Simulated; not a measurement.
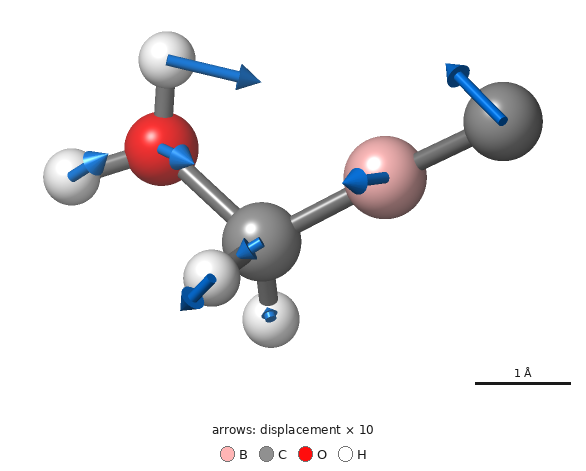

This is a relaxation of C2H4BO (charge +1). The starting structure is drawn; blue arrows show the displacements, magnified 10 times. The two geometries are superimposed by the best rigid fit.

A ball-and-stick model, seen at a tilt.



These are results of RKS PBE0-D4/def2-TZVP, not measurements.

The input:
```yaml
crystal:
  periodic: [false, false, false]
  atoms:
    - {symbol: B, position_ang: [-0.442934, 0.314848, -1.006482]}
    - {symbol: C, position_ang: [-0.390045, 1.041629, -2.317619]}
    - {symbol: O, position_ang: [0.415507, -0.010871, 1.431847]}
    - {symbol: C, position_ang: [-0.373554, -0.629649, 0.160068]}
    - {symbol: H, position_ang: [0.737944, -0.673318, 2.093196]}
    - {symbol: H, position_ang: [1.164070, 0.580051, 1.167082]}
    - {symbol: H, position_ang: [0.151437, -1.578745, -0.089429]}
    - {symbol: H, position_ang: [-1.363478, -0.857322, 0.610460]}
basis:
  gaussian: {orbitals: def2-TZVP}
total_charge: 1
hamiltonian: {xc: pbe0, dispersion: d4}
relax: {f_tol: 0.005, max_steps: 200}
```

Run as
```bash
dft run in.yaml --threads 2 --pin off --events-out ev --progress --plain --max-ram 4352MiB
```

> What happened in the run?

The atom that moves furthest after the best rigid fit is C2 (0.11 Å). Largest moves by element: C 0.11 Å, H 0.10 Å, B 0.07 Å, O 0.05 Å. Near-neighbour distances that change, for instance: O3–C4 1.620 → 1.560 Å, B1–C2 1.500 → 1.474 Å, C4–H7 1.113 → 1.095 Å, O3–H5 0.990 → 0.975 Å. Bond angles that change, for instance: C2–B1–C4 169.0° → 175.5°. Over 7 accepted moves (8 points after the start) the energy falls by 5.39 kJ/mol. Largest force component: 0.74 eV/Å at the start, 0.0033 eV/Å at the end. The line search rejected the trial step at point 5 of the run, counted from 0. The run took 27 s on 2 threads of Intel Xeon Platinum 8259CL @ 2.50GHz, with other jobs on the host.
